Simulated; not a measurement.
# Na + HH (NaH2) radical: an exchange reaction of three atoms

A grid of calculations on Na + HH (the system Na + H₂), spin multiplicity 2, to see where the energy is lowest and how it rises around there.

Method: UKS PBE0-D4/aug-cc-pVTZ; program: unnamed code.

## Step 1: Reference: H₂ by itself

Input file input.yaml:

```yaml
crystal:
  periodic: [false, false, false]
  atoms:
    - { symbol: H, position_ang: [0.0, 0.0, 0.0] }
    - { symbol: H, position_ang: [0.74, 0.0, 0.0] }
basis:
  gaussian: { orbitals: aug-cc-pVTZ }
hamiltonian:
  xc: pbe0
  dispersion: d4
output:
  forces: true
relax:
  f_tol: 0.003
  max_steps: 120
```

Launch:

```bash
$ dft run input.yaml --threads 1 --pin off --max-ram 2560MiB --backend cpu --events-out ev --progress --plain --runs-dir out
```

Standard output, cut to the lines that bear on the results:

```text
Warning: RAYON_NUM_THREADS=1 ignored (pool sized by the plan → 1); use --threads N
[...]
Functional definition: PBE0
[...]
128 factors; their error is unknown
[...]
mean field -31.79593893 eV, -1.1684792035 hartree, gradient 2.5e-5 eV, S^2 0.000000; 0 other end points of the search recorded, 0 dependent functions left out
[...]
reference -31.79595610 eV, -1.1684798345 hartree; 1, 1 occupied and 45, 45 virtual orbitals, 128 factors
relax step   1: F+E_penalty+E_count = -31.79754366 eV  Δ(F+E_penalty+E_count) = +0.000e0 eV  max|allowed force component| = 1.978e-1 eV/Å  Δτ_max = 0.0000 Å  (20 SCF iters, accepted)
[...]
relax step   2: F+E_penalty+E_count = -31.79807404 eV  Δ(F+E_penalty+E_count) = -5.304e-4 eV  max|allowed force component| = 8.815e-3 eV/Å  Δτ_max = 0.0026 Å  (21 SCF iters, accepted)
[...]
relax step   3: F+E_penalty+E_count = -31.79807512 eV  Δ(F+E_penalty+E_count) = -1.079e-6 eV  max|allowed force component| = 3.199e-5 eV/Å  Δτ_max = 0.0001 Å  (13 SCF iters, accepted)
128 factors; their error is unknown
[...]
mean field -31.79646881 eV, -1.1684986765 hartree, gradient 2.4e-5 eV, S^2 0.000000; 1 other end points of the search recorded, 0 dependent functions left out
[...]
reference -31.79648610 eV, -1.1684993117 hartree; 1, 1 occupied and 45, 45 virtual orbitals, 128 factors
Total energy: -31.79809241 eV, -1.1685583424 hartree
Atom 0 at    -0.002702    -0.000000    -0.000000 Å, force    -0.000033     0.000000     0.000000 eV/Å
Atom 1 at     0.742702     0.000000     0.000000 Å, force     0.000033    -0.000000    -0.000000 eV/Å
Dipole moment:     0.000000    -0.000000    -0.000000 e Å
```

Wall time 0.61 s (1 thread of Arm Neoverse V1, shared host); peak memory 0.069 GiB.

Step by step:

| step | energy from step 1 (eV) | largest force component (eV/Å) |
| --- | --- | --- |
| 1 | 0.0000 | 0.1978 |
| 2 | -0.0005 | 0.0088 |
| 3 | -0.0005 | 0.0000 |

The bond:

| bond | before (Å) | after (Å) | change (Å) |
| --- | --- | --- | --- |
| H1–H2 | 0.740 | 0.745 | +0.005 |

## Step 2: Setting up the map

The axes are (1) distance Na1–H2: 16 values from 1.576 to 3.176 Å; (2) distance H2–H3: 16 values from 0.592 to 2.192 Å.

Nothing else is relaxed (the angle Na1–H2–H3 is fixed at 100 degrees). Energies count from Na far from the relaxed H2 (each part in its own basis).

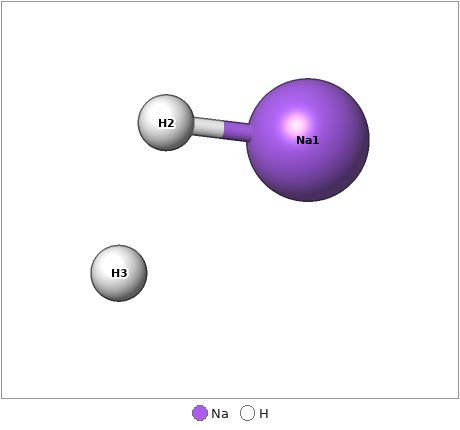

The geometry at distance Na1–H2 = 1.576 Å, distance H2–H3 = 1.661 Å.

Below, 3 of the grid's runs; all are launched alike.

## Step 3: Grid point distance Na1–H2 = 1.576 Å, distance H2–H3 = 1.661 Å

Input file input.yaml:

```yaml
crystal:
  periodic: [false, false, false]
  atoms:
    - { symbol: Na, position_ang: [-1.576, 0.0, 0.0] }
    - { symbol: H, position_ang: [0.0, 0.0, 0.0] }
    - { symbol: H, position_ang: [0.28843, 1.635766, 0.0] }
magnetization:
  spin_polarized: true
  initial_magnetization: 1
basis:
  gaussian: { orbitals: aug-cc-pVTZ }
hamiltonian:
  xc: pbe0
  dispersion: d4
output:
  forces: true
```

Launch:

```bash
$ dft run input.yaml --threads 1 --pin off --max-ram 2560MiB --backend cpu --events-out ev --progress --plain --runs-dir out
```

Standard output, cut to the lines that bear on the results:

```text
Warning: RAYON_NUM_THREADS=1 ignored (pool sized by the plan → 1); use --threads N
[...]
Functional definition: PBE0
[...]
443 factors; their error is unknown
[...]
mean field -4442.21962818 eV, -163.2485602910 hartree, gradient 3.6e-5 eV, S^2 0.759424; 0 other end points of the search recorded, 0 dependent functions left out
[...]
reference -4442.21967691 eV, -163.2485620818 hartree; 7, 6 occupied and 89, 90 virtual orbitals, 443 factors
Total energy: -4442.25486350 eV, -163.2498551652 hartree
Atom 0 at    -1.576000     0.000000     0.000000 Å, force    -2.547234     0.214956    -0.000000 eV/Å
Atom 1 at     0.000000     0.000000     0.000000 Å, force     2.848426     0.318650     0.000000 eV/Å
Atom 2 at     0.288430     1.635766     0.000000 Å, force    -0.301191    -0.533606     0.000000 eV/Å
Dipole moment:    -1.254715    -0.331307     0.000000 e Å
```

Run time: 2.6 s. Hardware: 1 thread of Arm Neoverse V1, shared host; peak memory 0.14 GiB.

That is 262 kJ/mol from the zero.

## Step 4: The run at distance Na1–H2 = 1.693 Å, distance H2–H3 = 1.078 Å

Input file input.yaml:

```yaml
crystal:
  periodic: [false, false, false]
  atoms:
    - { symbol: Na, position_ang: [-1.693, 0.0, 0.0] }
    - { symbol: H, position_ang: [0.0, 0.0, 0.0] }
    - { symbol: H, position_ang: [0.187193, 1.061623, 0.0] }
magnetization:
  spin_polarized: true
  initial_magnetization: 1
basis:
  gaussian: { orbitals: aug-cc-pVTZ }
hamiltonian:
  xc: pbe0
  dispersion: d4
output:
  forces: true
```

Launch:

```bash
$ dft run input.yaml --threads 1 --pin off --max-ram 2560MiB --backend cpu --events-out ev --progress --plain --runs-dir out
```

Standard output, cut to the lines that bear on the results:

```text
Warning: RAYON_NUM_THREADS=1 ignored (pool sized by the plan → 1); use --threads N
[...]
Functional definition: PBE0
[...]
443 factors; their error is unknown
[...]
mean field -4443.26075374 eV, -163.2868209498 hartree, gradient 4.9e-5 eV, S^2 0.752598; 3 other end points of the search recorded, 0 dependent functions left out
[...]
reference -4443.26080242 eV, -163.2868227386 hartree; 7, 6 occupied and 89, 90 virtual orbitals, 443 factors
Total energy: -4443.28369209 eV, -163.2876639185 hartree
Atom 0 at    -1.693000     0.000000     0.000000 Å, force    -2.128868    -0.303345     0.000000 eV/Å
Atom 1 at     0.000000     0.000000     0.000000 Å, force     2.135008     3.081693    -0.000000 eV/Å
Atom 2 at     0.187193     1.061623     0.000000 Å, force    -0.006140    -2.778348     0.000000 eV/Å
Dipole moment:    -0.183117     0.431314     0.000000 e Å
```

Run time: 4.6 s. Hardware: 1 thread of Arm Neoverse V1, shared host; peak memory 0.14 GiB.

That is 163 kJ/mol from the zero.

## Step 5: The run at distance Na1–H2 = 3.176 Å, distance H2–H3 = 0.709 Å

Input file input.yaml:

```yaml
crystal:
  periodic: [false, false, false]
  atoms:
    - { symbol: Na, position_ang: [-3.176, 0.0, 0.0] }
    - { symbol: H, position_ang: [0.0, 0.0, 0.0] }
    - { symbol: H, position_ang: [0.123117, 0.698229, 0.0] }
magnetization:
  spin_polarized: true
  initial_magnetization: 1
basis:
  gaussian: { orbitals: aug-cc-pVTZ }
hamiltonian:
  xc: pbe0
  dispersion: d4
output:
  forces: true
```

Launch:

```bash
$ dft run input.yaml --threads 1 --pin off --max-ram 2560MiB --backend cpu --events-out ev --progress --plain --runs-dir out
```

Standard output, cut to the lines that bear on the results:

```text
Warning: RAYON_NUM_THREADS=1 ignored (pool sized by the plan → 1); use --threads N
[...]
Functional definition: PBE0
[...]
443 factors; their error is unknown
[...]
mean field -4444.90205095 eV, -163.3471375096 hartree, gradient 6.9e-5 eV, S^2 0.750034; 0 other end points of the search recorded, 0 dependent functions left out
[...]
reference -4444.90209583 eV, -163.3471391590 hartree; 7, 6 occupied and 89, 90 virtual orbitals, 443 factors
Total energy: -4444.94817788 eV, -163.3488326430 hartree
Atom 0 at    -3.176000     0.000000     0.000000 Å, force    -0.059262    -0.006732    -0.000000 eV/Å
Atom 1 at     0.000000     0.000000     0.000000 Å, force    -0.232597    -1.474818     0.000000 eV/Å
Atom 2 at     0.123117     0.698229     0.000000 Å, force     0.291859     1.481550    -0.000000 eV/Å
Dipole moment:     0.180179     0.037871    -0.000000 e Å
```

Run time: 2.7 s. Hardware: 1 thread of Arm Neoverse V1, shared host; peak memory 0.14 GiB.

On the map this point reads 2.2 kJ/mol.

## Step 6: Energy over the grid

256 points were computed. Energies in kJ/mol, from Na far from the relaxed H2 (each part in its own basis); the table lists every other line.

```tsv
distance H2–H3 (Å) ↓, distance Na1–H2 (Å) →	1.576	1.693	1.863	2.062	2.283	2.520	2.773	3.039
2.055	280	258	247	253	268	289	318	344
1.789	269	247	237	242	255	275	299	320
1.536	254	233	221	223	232	244	260	274
1.299	232	208	191	186	185	186	191	195
1.078	193	163	137	122	110	102	99	98
0.879	140	105	73	53	39	28	22	20
0.709	122	86	53	33	20	11	6	3
0.592	176	140	109	89	77	67	62	59
```

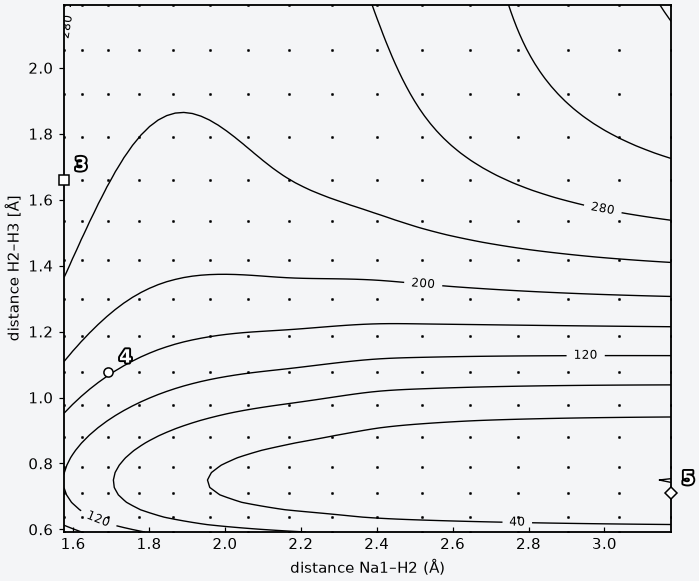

The map; numbers mark the steps of this session that print a point's run. Drawn: contour lines labelled in kJ/mol, dots at the grid points.

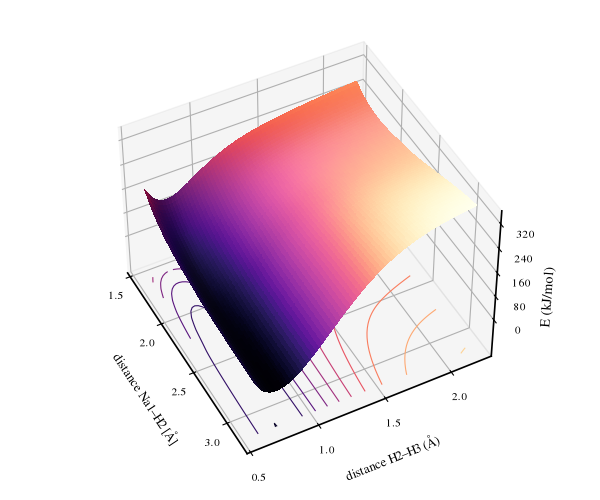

The same map in relief. The picture shows a relief with its contours projected below, the highest walls cut off. Between grid points the surface is interpolated.

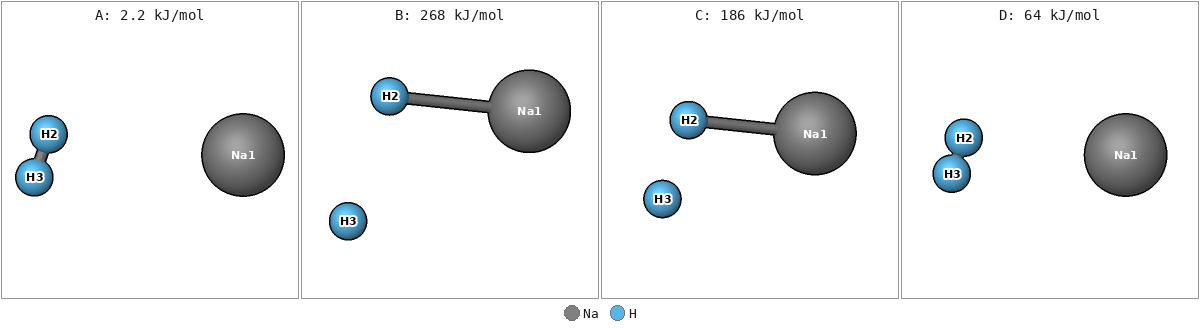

Structures on the grid, at one scale: A at distance Na1–H2 = 3.176 Å, distance H2–H3 = 0.709 Å; B at distance Na1–H2 = 2.283 Å, distance H2–H3 = 2.055 Å; C at distance Na1–H2 = 2.062 Å, distance H2–H3 = 1.299 Å; D at distance Na1–H2 = 2.645 Å, distance H2–H3 = 0.592 Å.

On the same grid, largest force on an atom (eV/Å):

```csv
"distance H2–H3 (Å) ↓, distance Na1–H2 (Å) →",1.576,1.693,1.863,2.062,2.283,2.520,2.773,3.039
2.055,2.8,1.5,0.4,0.6,0.7,1.1,1.1,1.0
1.789,2.8,1.6,0.5,0.6,0.7,1.1,1.3,1.5
1.536,2.9,1.8,0.9,1.1,1.4,1.9,2.3,2.7
1.299,3.3,2.4,2.1,2.4,2.9,3.4,3.9,4.3
1.078,4.3,3.7,3.7,3.9,4.3,4.5,4.6,4.7
0.879,4.7,4.0,3.5,3.3,3.0,2.6,2.7,2.7
0.709,4.0,2.6,1.5,1.5,1.6,1.5,1.5,1.5
0.592,9.3,9.3,9.3,9.4,9.4,9.4,9.4,9.4
```

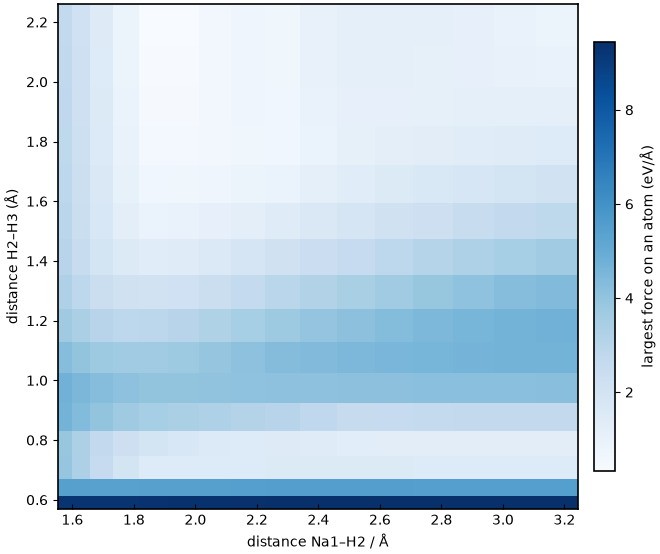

The largest force on an atom over the grid. The picture shows one coloured cell a grid point.

On the same grid, dipole moment (D):

```
distance H2–H3 (Å) ↓, distance Na1–H2 (Å) →  1.576  1.693  1.863  2.062  2.283  2.520  2.773  3.039
                                      2.055    6.2    6.5    6.9    7.4    8.0    8.5    8.6    7.6
                                      1.789    6.3    6.6    7.0    7.4    7.7    7.7    7.2    6.4
                                      1.536    6.0    6.1    6.3    6.2    5.9    5.3    4.7    3.9
                                      1.299    4.5    4.4    4.0    3.5    2.8    2.1    1.5    0.9
                                      1.078    2.4    2.3    2.0    1.8    1.6    1.4    1.2    0.9
                                      0.879    3.2    3.2    3.0    2.6    2.3    1.8    1.4    1.1
                                      0.709    3.5    3.3    3.1    2.7    2.3    1.9    1.4    1.0
                                      0.592    3.4    3.3    3.0    2.7    2.3    1.8    1.4    1.0
```

## Step 7: What came out

| quantity | value |
| --- | --- |
| lowest point | distance Na1–H2 = 3.176 Å, distance H2–H3 = 0.709 Å, 2.2 kJ/mol |
| highest computed point | distance Na1–H2 = 3.176 Å, distance H2–H3 = 2.192 Å, 360 kJ/mol above the lowest |
| largest force on an atom (eV/Å) | 0.3 at distance Na1–H2 = 1.863 Å, distance H2–H3 = 2.192 Å to 9.4 at distance Na1–H2 = 2.400 Å, distance H2–H3 = 0.592 Å; 1.5 at the lowest point |
| dipole moment (D) | 0.6 at distance Na1–H2 = 3.176 Å, distance H2–H3 = 1.186 Å to 9.0 at distance Na1–H2 = 2.773 Å, distance H2–H3 = 2.192 Å; 0.9 at the lowest point |
| time for the whole task | 14 min on 1 thread, shared host |

What this shows: The lowest computed point is at distance Na1–H2 = 3.176 Å, distance H2–H3 = 0.709 Å, 2.2 kJ/mol from Na far from the relaxed H2 (each part in its own basis). It lies at the edge of the scanned range, so the true minimum may lie outside. The highest computed point, distance Na1–H2 = 3.176 Å, distance H2–H3 = 2.192 Å, lies 360 kJ/mol above the lowest.
